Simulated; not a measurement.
# CaTa2: one candidate structure, part 2 of 3

Aim: relax CaTa2 from this start, cubic Laves (C15) type (Fd-3m, No. 227), and see where it ends.

DFT PBE, scalar-relativistic, plane waves, PAW.

## 3. Coarse relaxation (candidate A)

The input, input.yaml:

```yaml
crystal:
  lattice:
    - [0.0, 3.9601895087, 3.9601895087]
    - [3.9601895087, 0.0, 3.9601895087]
    - [3.9601895087, 3.9601895087, 0.0]
  atoms:
    - { symbol: Ca, position: [0.0, 0.0, 0.0] }
    - { symbol: Ca, position: [0.25, 0.25, 0.25] }
    - { symbol: Ta, position: [0.625, 0.625, 0.625] }
    - { symbol: Ta, position: [0.125, 0.625, 0.625] }
    - { symbol: Ta, position: [0.625, 0.625, 0.125] }
    - { symbol: Ta, position: [0.625, 0.125, 0.625] }
basis:
  ecutwfc: 420
kpoints:
  mp_grid: { grid: [4, 4, 4] }
hamiltonian:
  xc: pbe
scf:
  occupations: { method: gaussian, width: 0.1 }
  lower_state_search: "off"
output:
  forces: true
  stress: true
  eigenvalues: true
relax:
  adjacent_minimum: "off"
  f_tol: 0.04
  max_steps: 70
  cell: { stress_tol: 0.4 }
```

Started as:

```bash
$ dft run input.yaml --threads 1 --pin off --max-ram 2560MiB --backend cpu --events-out ev --progress --plain --runs-dir out
```

The log of the run:

```text
Warning: RAYON_NUM_THREADS=1 ignored (pool sized by the plan → 1); use --threads N
Engine: dft, x86_64-unknown-linux-gnu
Pseudopotentials: kind: paw
Pseudopotential: Ca, paw, valence charge 10, recommended cutoff 420 eV (normal), Ca.paw
Pseudopotential: Ta, paw, valence charge 13, recommended cutoff 420 eV (normal), Ta.paw
Functional definition: PBE
  parameter kappa = 0.804
  parameter beta = 0.06672455060314922
  exchange = pbe_x(kappa = kappa, mu = beta*pi^2/3)
  correlation = pbe_c(beta = beta)
Crystal: 6 atoms, lattice volume = 124.216 Å³
Basis set: ecut = 420 eV, 2421 PW (Γ), exchange–correlation on 80×80×80 points (8 copies of the dense FFT grid, shifted against one another)
Bands: 44, of which v1, the nominal top of the filled ones, is band 36 counted from 1 (35 counted from 0)
Symmetry: 48 space group operations
Space group: Fd-3m (ITA 227), of the structure as read, at distance tolerance 5.0e-5 Å
k-points: 8 of 64
Non-local potential: Ca, projectors of the file, l = 0: 3, l = 1: 2, l = 2: 2
Non-local potential: Ta, projectors of the file, l = 0: 3, l = 1: 2, l = 2: 2, l = 3: 1
PAW form: soft (Blöchl's): semilocal exchange-correlation on the pseudo side does not see the compensation charge
PAW one-centre angular grid: Ca, 110 points (default); XC on 64 Gauss nodes
PAW one-centre angular grid: Ta, 590 points (default); XC on 64 Gauss nodes
Initial density: superposition of atomic densities (neutral atoms: chi_scale 0, normalization atom), corrected by the library's trained network
Initial wavefunctions: pseudopotential atomic-orbital guess
Functional: x = pbe(κ = 0.804, μ = 0.2195149727645171), c = pbe(β = 0.06672455060314922)
SCF iter   1: F=—  HF=-43358.868368 eV  |F-HF|=—  |Δ(HF+E_count)|=         —  Δρ=5.59e-3  dr2=1.44e-1  ethr=1.77e-3  ⟨swp⟩=7.4  Hψ=1603  notcnv=0
preconditioner: auto → Resta (q_TF=auto, 2.491 Å⁻¹)  ε∞=24.8  [insulator: Δε(μ)=0.227 eV  Ē_g=3.343 eV  σ=0.100 eV  W_gap=0.88  n_scr=26 (ndim 8)  ℏωp=16.3 eV  f_vac=0.000  D(μ)=3.52/eV (n_scr^D=26)  ε∞_Penn≈24.8]
SCF iter   2: F=—  HF=-43358.845491 eV  |F-HF|=—  |Δ(HF+E_count)|=   2.29e-2  Δρ=2.98e-3  dr2=4.02e-2  ethr=2.00e-4  ⟨swp⟩=1.4  Hψ=420  notcnv=0
SCF iter   3: F=—  HF=-43358.836253 eV  |F-HF|=—  |Δ(HF+E_count)|=   9.24e-3  Δρ=6.51e-4  dr2=8.43e-4  ethr=5.58e-5  ⟨swp⟩=2.0  Hψ=418  notcnv=0
SCF iter   4: F=—  HF=-43358.836055 eV  |F-HF|=—  |Δ(HF+E_count)|=   1.99e-4  Δρ=1.60e-4  dr2=2.83e-5  ethr=1.17e-6  ⟨swp⟩=2.0  Hψ=429  notcnv=0
SCF iter   5: F=—  HF=-43358.836056 eV  |F-HF|=—  |Δ(HF+E_count)|=   1.82e-6  Δρ=4.34e-5  dr2=1.94e-6  ethr=3.93e-8  ⟨swp⟩=1.9  Hψ=419  notcnv=0  defer=3
SCF iter   6: F=-43358.836057 eV  HF=-43358.836057 eV  |F-HF|=1.73e-8  |Δ(HF+E_count)|=   1.93e-7  Δρ=5.05e-6  dr2=2.12e-8  ethr=1.39e-10  ⟨swp⟩=7.9  Hψ=1744  notcnv=0
SCF 1 converged in 6 iterations: F = -43358.836057 eV  dr2 = 2.12e-8
relax step   1: F+E_penalty+E_count = -43358.83605667 eV  Δ(F+E_penalty+E_count) = +0.000e0 eV  max|allowed force component| = 5.120e-19 eV/Å  Δτ_max = 0.0000 Å  P = +12.971 GPa  Ω = 124.216 Å³  (6 SCF iters, dr2 threshold 1.00e-7 eV, accepted)
Crystal: 6 atoms, lattice volume = 143.283 Å³
Basis set: ecut = 420 eV, 2741 PW (Γ), exchange–correlation on 80×80×80 points (8 copies of the dense FFT grid, shifted against one another)
Initial density: handed on by an earlier stage of this run
Initial wavefunctions: those handed on with the density
iter 1 solved again at ethr=4.90e-5 eV; its pass at ethr=3.10e-3 eV (dr2=3.53e-2 eV) is discarded
SCF iter   1: F=—  HF=-43359.308001 eV  |F-HF|=—  |Δ(HF+E_count)|=         —  Δρ=3.50e-3  dr2=3.50e-2  ethr=4.90e-5  ⟨swp⟩=1.0  Hψ=1960  notcnv=0
preconditioner: auto → Resta (q_TF=auto, 2.433 Å⁻¹)  ε∞=26.9  [insulator: Δε(μ)=0.110 eV  Ē_g=2.988 eV  σ=0.100 eV  W_gap=0.56  n_scr=26 (ndim 8)  ℏωp=15.2 eV  f_vac=0.000  D(μ)=5.12/eV (n_scr^D=50)  ε∞_Penn≈26.9]
SCF iter   2: F=—  HF=-43359.305392 eV  |F-HF|=—  |Δ(HF+E_count)|=   2.61e-3  Δρ=2.07e-3  dr2=1.23e-2  ethr=4.86e-5  ⟨swp⟩=1.0  Hψ=352  notcnv=0
SCF iter   3: F=—  HF=-43359.303672 eV  |F-HF|=—  |Δ(HF+E_count)|=   1.72e-3  Δρ=3.31e-4  dr2=1.72e-4  ethr=1.71e-5  ⟨swp⟩=2.0  Hψ=427  notcnv=0
SCF iter   4: F=—  HF=-43359.303687 eV  |F-HF|=—  |Δ(HF+E_count)|=   1.47e-5  Δρ=6.73e-5  dr2=8.28e-6  ethr=2.38e-7  ⟨swp⟩=2.4  Hψ=514  notcnv=0
SCF iter   5: F=—  HF=-43359.303688 eV  |F-HF|=—  |Δ(HF+E_count)|=   1.51e-6  Δρ=1.87e-5  dr2=6.99e-7  ethr=1.15e-8  ⟨swp⟩=1.5  Hψ=414  notcnv=0
SCF iter   6: F=-43359.303689 eV  HF=-43359.303689 eV  |F-HF|=1.24e-9  |Δ(HF+E_count)|=   2.92e-8  Δρ=4.08e-6  dr2=2.32e-8  ethr=8.33e-10  ⟨swp⟩=6.2  Hψ=1320  notcnv=0
SCF 2 converged in 6 iterations: F = -43359.303689 eV  dr2 = 2.32e-8
relax step   2: F+E_penalty+E_count = -43359.30368853 eV  Δ(F+E_penalty+E_count) = -4.676e-1 eV  max|allowed force component| = 7.047e-18 eV/Å  Δτ_max = 0.0000 Å  P = -3.282 GPa  Ω = 143.283 Å³  energy of the carried Pulay correction = -3.757e-3 eV  (6 SCF iters, dr2 threshold 6.00e-7 eV, accepted)
Crystal: 6 atoms, lattice volume = 138.976 Å³
Basis set: ecut = 420 eV, 2733 PW (Γ), exchange–correlation on 80×80×80 points (8 copies of the dense FFT grid, shifted against one another)
iter 1 solved again at ethr=2.08e-6 eV; its pass at ethr=3.10e-3 eV (dr2=1.50e-3 eV) is discarded
SCF iter   1: F=—  HF=-43359.356213 eV  |F-HF|=—  |Δ(HF+E_count)|=         —  Δρ=7.20e-4  dr2=1.21e-3  ethr=2.08e-6  ⟨swp⟩=2.9  Hψ=1799  notcnv=0
preconditioner: auto → Resta (q_TF=auto, 2.445 Å⁻¹)  ε∞=26.4  [insulator: Δε(μ)=0.153 eV  Ē_g=3.061 eV  σ=0.100 eV  W_gap=0.71  n_scr=26 (ndim 8)  ℏωp=15.4 eV  f_vac=0.000  D(μ)=4.58/eV (n_scr^D=26)  ε∞_Penn≈26.4]
SCF iter   2: F=—  HF=-43359.356102 eV  |F-HF|=—  |Δ(HF+E_count)|=   1.11e-4  Δρ=4.28e-4  dr2=4.34e-4  ethr=1.68e-6  ⟨swp⟩=1.0  Hψ=352  notcnv=0
SCF iter   3: F=—  HF=-43359.356040 eV  |F-HF|=—  |Δ(HF+E_count)|=   6.21e-5  Δρ=6.89e-5  dr2=5.72e-6  ethr=6.03e-7  ⟨swp⟩=2.2  Hψ=503  notcnv=0
iter 4 did not close the SCF: its close was put off for the readings that it lacked (scf_convergence_deferred on its scf_iter line)
SCF iter   4: F=-43359.356042 eV  HF=-43359.356042 eV  |F-HF|=3.73e-8  |Δ(HF+E_count)|=   1.68e-6  Δρ=1.46e-5  dr2=4.17e-7  ethr=7.95e-9  ⟨swp⟩=2.4  Hψ=607  notcnv=0
iter 5 did not close the SCF: its close was put off for the readings that it lacked (scf_convergence_deferred on its scf_iter line)
SCF iter   5: F=-43359.356042 eV  HF=-43359.356042 eV  |F-HF|=3.42e-10  |Δ(HF+E_count)|=   6.19e-8  Δρ=3.97e-6  dr2=2.56e-8  ethr=5.79e-10  ⟨swp⟩=2.0  Hψ=412  notcnv=0
SCF iter   6: F=-43359.356042 eV  HF=-43359.356042 eV  |F-HF|=1.89e-10  |Δ(HF+E_count)|=   2.03e-9  Δρ=8.71e-7  dr2=1.45e-9  ethr=3.56e-11  ⟨swp⟩=2.1  Hψ=970  notcnv=0
SCF 3 converged in 6 iterations: F = -43359.356042 eV  dr2 = 1.45e-9
relax step   3: F+E_penalty+E_count = -43359.35604180 eV  Δ(F+E_penalty+E_count) = -5.235e-2 eV  max|allowed force component| = 7.276e-18 eV/Å  Δτ_max = 0.0000 Å  P = -0.484 GPa  Ω = 138.976 Å³  energy of the carried Pulay correction = -2.956e-3 eV  (6 SCF iters, dr2 threshold 6.00e-7 eV, accepted)
Crystal: 6 atoms, lattice volume = 138.257 Å³
iter 1 solved again at ethr=6.10e-8 eV; its pass at ethr=3.10e-3 eV (dr2=4.40e-5 eV) is discarded
SCF iter   1: F=—  HF=-43359.357213 eV  |F-HF|=—  |Δ(HF+E_count)|=         —  Δρ=1.25e-4  dr2=3.83e-5  ethr=6.10e-8  ⟨swp⟩=3.0  Hψ=1728  notcnv=0
preconditioner: auto → Resta (q_TF=auto, 2.447 Å⁻¹)  ε∞=26.4  [insulator: Δε(μ)=0.159 eV  Ē_g=3.072 eV  σ=0.100 eV  W_gap=0.73  n_scr=26 (ndim 8)  ℏωp=15.5 eV  f_vac=0.000  D(μ)=4.44/eV (n_scr^D=26)  ε∞_Penn≈26.4]
SCF iter   2: F=—  HF=-43359.357215 eV  |F-HF|=—  |Δ(HF+E_count)|=   2.00e-6  Δρ=7.37e-5  dr2=1.35e-5  ethr=5.33e-8  ⟨swp⟩=1.0  Hψ=352  notcnv=0
iter 3 did not close the SCF: its close was put off for the readings that it lacked (scf_convergence_deferred on its scf_iter line)
SCF iter   3: F=-43359.357213 eV  HF=-43359.357213 eV  |F-HF|=1.57e-8  |Δ(HF+E_count)|=   2.06e-6  Δρ=1.18e-5  dr2=1.81e-7  ethr=1.88e-8  ⟨swp⟩=2.1  Hψ=456  notcnv=0
iter 4 did not close the SCF: its close was put off for the readings that it lacked (scf_convergence_deferred on its scf_iter line)
SCF iter   4: F=-43359.357213 eV  HF=-43359.357213 eV  |F-HF|=1.82e-10  |Δ(HF+E_count)|=   3.72e-8  Δρ=2.28e-6  dr2=9.54e-9  ethr=2.52e-10  ⟨swp⟩=2.8  Hψ=615  notcnv=0
iter 5 did not close the SCF: its close was put off for the readings that it lacked (scf_convergence_deferred on its scf_iter line)
SCF iter   5: F=-43359.357213 eV  HF=-43359.357213 eV  |F-HF|=5.82e-11  |Δ(HF+E_count)|=   1.72e-9  Δρ=6.36e-7  dr2=6.91e-10  ethr=1.33e-11  ⟨swp⟩=1.9  Hψ=399  notcnv=0
SCF iter   6: F=-43359.357213 eV  HF=-43359.357213 eV  |F-HF|=2.18e-11  |Δ(HF+E_count)|=  4.37e-11  Δρ=1.31e-7  dr2=3.26e-11  ethr=1.00e-12  ⟨swp⟩=1.0  Hψ=803  notcnv=0
SCF 4 converged in 6 iterations: F = -43359.357213 eV  dr2 = 3.26e-11
relax step   4: F+E_penalty+E_count = -43359.35721344 eV  Δ(F+E_penalty+E_count) = -1.172e-3 eV  max|allowed force component| = 4.554e-18 eV/Å  Δτ_max = 0.0000 Å  P = +0.025 GPa  Ω = 138.257 Å³  energy of the carried Pulay correction = -2.819e-3 eV  (6 SCF iters, dr2 threshold 5.86e-7 eV, accepted)
Initial wavefunctions: pseudopotential atomic-orbital guess (no wavefunctions were taken with the density)
iter 1 solved again at ethr=1.33e-7 eV; its pass at ethr=3.10e-3 eV (dr2=9.59e-5 eV) is discarded
SCF iter   1: F=—  HF=-43359.360372 eV  |F-HF|=—  |Δ(HF+E_count)|=         —  Δρ=4.55e-4  dr2=1.10e-5  ethr=1.33e-7  ⟨swp⟩=3.2  Hψ=2422  notcnv=0
preconditioner: auto → Resta (q_TF=auto, 2.447 Å⁻¹)  ε∞=26.4  [insulator: Δε(μ)=0.158 eV  Ē_g=3.072 eV  σ=0.100 eV  W_gap=0.73  n_scr=26 (ndim 8)  ℏωp=15.5 eV  f_vac=0.000  D(μ)=4.44/eV (n_scr^D=26)  ε∞_Penn≈26.4]
SCF iter   2: F=—  HF=-43359.361061 eV  |F-HF|=—  |Δ(HF+E_count)|=   6.89e-4  Δρ=2.32e-4  dr2=2.91e-6  ethr=1.53e-8  ⟨swp⟩=1.0  Hψ=352  notcnv=0
SCF iter   3: F=—  HF=-43359.361296 eV  |F-HF|=—  |Δ(HF+E_count)|=   2.35e-4  Δρ=3.01e-6  dr2=5.29e-9  ethr=4.04e-9  ⟨swp⟩=2.0  Hψ=637  notcnv=0
iter 4 did not close the SCF: its close was put off for the readings that it lacked (scf_convergence_deferred on its scf_iter line)
SCF iter   4: F=-43359.361296 eV  HF=-43359.361296 eV  |F-HF|=1.09e-9  |Δ(HF+E_count)|=   1.27e-9  Δρ=1.05e-6  dr2=6.04e-10  ethr=7.35e-12  ⟨swp⟩=2.0  Hψ=434  notcnv=0
iter 5 did not close the SCF: its close was put off for the readings that it lacked (scf_convergence_deferred on its scf_iter line)
SCF iter   5: F=-43359.361296 eV  HF=-43359.361296 eV  |F-HF|=7.28e-12  |Δ(HF+E_count)|=   1.24e-9  Δρ=1.25e-7  dr2=1.93e-11  ethr=1.00e-12  ⟨swp⟩=2.1  Hψ=462  notcnv=0
SCF iter   6: F=-43359.361296 eV  HF=-43359.361296 eV  |F-HF|=7.28e-12  |Δ(HF+E_count)|=  3.64e-11  Δρ=2.14e-8  dr2=6.06e-13  ethr=1.00e-12  ⟨swp⟩=2.5  Hψ=896  notcnv=0
SCF 5 converged in 6 iterations: F = -43359.361296 eV  dr2 = 6.06e-13
relax step   5: F+E_penalty+E_count = -43359.36129611 eV  Δ(F+E_penalty+E_count) = -4.083e-3 eV  max|allowed force component| = 4.313e-18 eV/Å  Δτ_max = 0.0000 Å  P = +0.053 GPa  Ω = 138.257 Å³  stress off target by 5.26e-2 GPa  SCF on the basis re-selected at this cell (its energy is not comparable with the rows above)  (6 SCF iters)
basis re-selected at this cell: Δ(F+E_penalty+E_count) = -4.083e-3 eV, ΔP = +0.028 GPa vs the last step (what re-selecting the basis moved, of the pressure what is left beyond the Pulay correction that the steps carried, after the strain that the cell walked since its last selection, with what the two solves' SCF thresholds leave and, on support functions, any second-order correction that the steps lacked; it is no measure of the basis error at this ecutwfc). This SCF's stress stands 5.26e-2 GPa from its target on what of the cell is left free (relax.cell.stress_tol is 4.00e-1 GPa) and its largest allowed force component is 4.31e-18 eV/Å (relax.f_tol is 4.00e-2 eV/Å): within both
SCF converged after 6 iterations
Free energy (F): -43359.361296 eV
Harris-Foulkes:  -43359.361296 eV  (|F-HF|=7.28e-12)
Internal energy: -43359.339099 eV  (E = F + TS)
E sigma→0 (E₀):  -43359.350198 eV
Entropy (-TS):   -0.022197 eV (-3.699 meV/atom)
Fermi energy:    12.669595 eV
--- Per-component energies (eV) ---
  E_band       = -892.410297
  E_kinetic    = 2013.923203
  E_local      = -4426.183808  (includes V_loc(G=0)·N_el)
  E_nonlocal   = 188.487316
  E_hartree    = 1531.186096
  E_xc         = -1143.635980
  E_vxc        = -1152.466924  (∫ρ·V_xc dr)
  E_paw        = -35301.917238  (= ΣΔE_a)
  E_vpaw       = -578.542865  (= ΣTr[D̂ρ^β])
  E_aug_tail   = 0.000558  (compensation charges beyond the density's cutoff)
  E_ewald      = -6221.199247
  E_smearing   = -0.022197  (= −TS)
  E_closure    = 0.000000  (closes the sum)
  Σ components = -43359.361296   (vs F -43359.361296, Δ=0.00e0)
--- Forces (eV/Å), atoms counted from 1 ---
  atom   1  Ca    -0.00000000     0.00000000     0.00000000
  atom   2  Ca     0.00000000    -0.00000000    -0.00000000
  atom   3  Ta    -0.00000000     0.00000000    -0.00000000
  atom   4  Ta    -0.00000000     0.00000000     0.00000000
  atom   5  Ta    -0.00000000     0.00000000     0.00000000
  atom   6  Ta    -0.00000000     0.00000000     0.00000000
  max |Σ_I F_I| component: 2.89e-19 eV/Å
--- Stress (GPa, compression-positive) ---
        0.052553       0.000000       0.000000
        0.000000       0.052553       0.000000
        0.000000       0.000000       0.052553
  P = ⅓ Tr σ = 0.0526 GPa (0.526 kbar)
--- Band table (eV; the first three rows and the last of 8) ---
  k-point 0: bands = ["-54.6456", "-54.5621", "-54.5621", "-54.5621", "-27.4629", "-27.4288", "-21.7508", "-21.4047", "-21.4047", "-21.4047", "-21.2964", "-21.2964", "-20.9180", "-20.9180", "-20.9180", "-20.6466", "-20.6466", "-20.6466", "-8.5719", "-8.5719", "-8.5719", "-8.4585", "-8.4585", "-8.4585", "6.1299", "9.1749", "9.9332", "9.9332", "9.9332", "11.0385", "11.0385", "11.0385", "11.7583", "11.7583", "13.6974", "13.6974", "13.6974", "13.9160", "13.9160", "15.0047", "15.3129", "15.3129", "15.3129", "15.7214"]
  k-point 1: bands = ["-54.6369", "-54.5709", "-54.5621", "-54.5621", "-27.4597", "-27.4324", "-21.6634", "-21.3705", "-21.3705", "-21.3653", "-21.2647", "-21.2647", "-20.9731", "-20.9731", "-20.9180", "-20.7895", "-20.6627", "-20.6627", "-8.5754", "-8.5754", "-8.5687", "-8.4655", "-8.4541", "-8.4541", "6.6896", "9.4611", "10.0647", "10.1669", "10.1669", "10.6729", "11.3692", "11.3692", "11.9627", "11.9627", "12.9239", "13.2600", "13.2600", "13.5412", "13.5412", "13.9326", "15.2961", "15.4672", "15.4672", "15.5456"]
  k-point 2: bands = ["-54.6248", "-54.5831", "-54.5621", "-54.5621", "-27.4550", "-27.4374", "-21.5817", "-21.3508", "-21.3508", "-21.2111", "-21.1494", "-21.1494", "-21.1000", "-21.1000", "-21.0414", "-20.9179", "-20.6759", "-20.6759", "-8.5786", "-8.5786", "-8.5736", "-8.4640", "-8.4500", "-8.4500", "7.5826", "9.1853", "10.1348", "10.4168", "10.4168", "10.9724", "11.9635", "11.9635", "12.3924", "12.4444", "12.4940", "12.4940", "12.6001", "12.6001", "12.8642", "12.8642", "15.3906", "15.4528", "15.4528", "15.6061"]
  k-point 7: bands = ["-54.6040", "-54.6040", "-54.5621", "-54.5621", "-27.4463", "-27.4463", "-21.3778", "-21.3778", "-21.2961", "-21.2961", "-21.1406", "-21.1406", "-21.1261", "-21.1261", "-20.9864", "-20.9864", "-20.7342", "-20.7342", "-8.5942", "-8.5942", "-8.5153", "-8.5153", "-8.4382", "-8.4382", "8.8229", "8.8229", "10.2195", "10.2195", "11.3116", "11.3116", "11.5903", "11.5903", "11.8294", "11.8294", "12.3560", "12.3560", "12.7969", "12.7969", "13.2949", "13.2949", "13.9257", "13.9257", "14.6137", "14.6137"]
--- Relaxed structure (4 steps of the walk, 4 accepted, 1 SCFs on fresh bases) ---
  F+E_penalty+E_count = -43359.36129611 eV   max|allowed force component| = 4.313e-18 eV/Å   (the final SCF, on the basis selected at the relaxed cell)
  cell:  # Å, volume = 138.2572 Å³
    - [2.882069806106568e-34, 4.104112744683572, 4.104112744683572]
    - [4.104112744683572, -5.23071785251938e-34, 4.104112744683572]
    - [4.104112744683572, 4.104112744683572, -8.757670681539296e-34]
  atoms:
    - { symbol: Ca, position: [2.9127683437524193e-34, -5.700683080661166e-34, 1.58896169163752e-34] }
    - { symbol: Ca, position: [0.25, 0.25, 0.25] }
    - { symbol: Ta, position: [0.6250000000000001, 0.6250000000000001, 0.6250000000000001] }
    - { symbol: Ta, position: [0.125, 0.6250000000000001, 0.6250000000000002] }
    - { symbol: Ta, position: [0.6250000000000001, 0.6250000000000001, 0.125] }
    - { symbol: Ta, position: [0.6250000000000001, 0.125, 0.6250000000000002] }
```

Wall time 7 s (1 thread of Intel Xeon 6975P-C (Granite Rapids), shared host); peak memory 0.43 GiB.

Step by step:

| step | energy from step 1 (eV/cell) | largest force component (eV/Å) | pressure (GPa) | volume (Å³) |
| --- | --- | --- | --- | --- |
| 1 | 0.0000 | 0.0000 | 12.97 | 124.22 |
| 2 | -0.4676 | 0.0000 | -3.28 | 143.28 |
| 3 | -0.5200 | 0.0000 | -0.48 | 138.98 |
| 4 | -0.5212 | 0.0000 | 0.02 | 138.26 |
| 5 | -0.5252 | 0.0000 | 0.05 | 138.26 |

Step 1 is the start. Step 5 repeats the geometry before it on a plane-wave basis chosen anew for that cell, so its energy need not be comparable with the rows above.

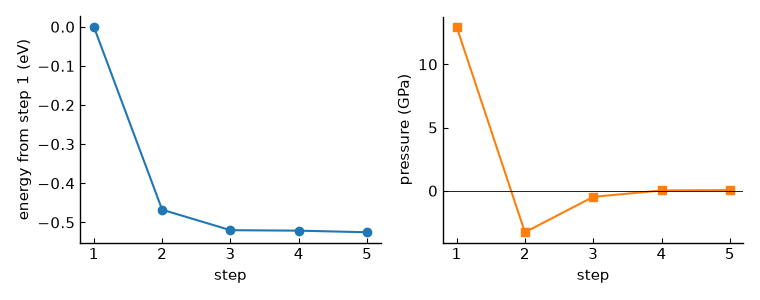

Energy and pressure along the relaxation.

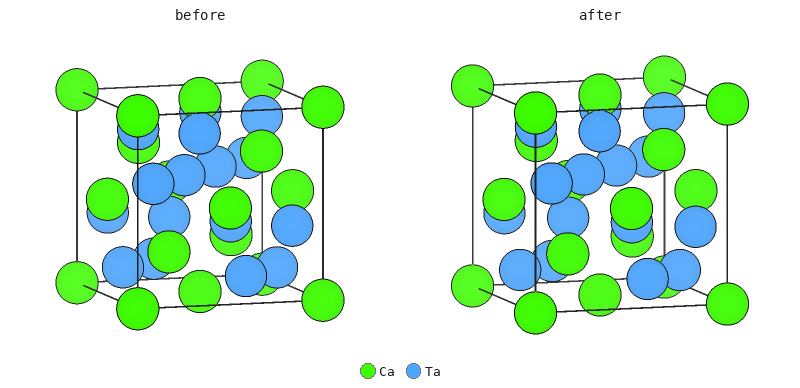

The structure before (left) and after (right) the relaxation, drawn at the same scale.

Lengths and angles in the start's conventional setting:

|  | before | after | change |
| --- | --- | --- | --- |
| a (Å) | 7.920 | 8.208 | +3.6 % |
| b (Å) | 7.920 | 8.208 | +3.6 % |
| c (Å) | 7.920 | 8.208 | +3.6 % |
| volume (Å³/atom) | 20.70 | 23.04 | +11.3 % |
| shortest distance (Å) | 2.800 | 2.902 | +3.6 % |
| space group (0.01 Å) | Fd-3m | Fd-3m | same |

The run keeps the 48 symmetry operations of the start, so it could not have lowered the symmetry.

[end of part 2 of 3]
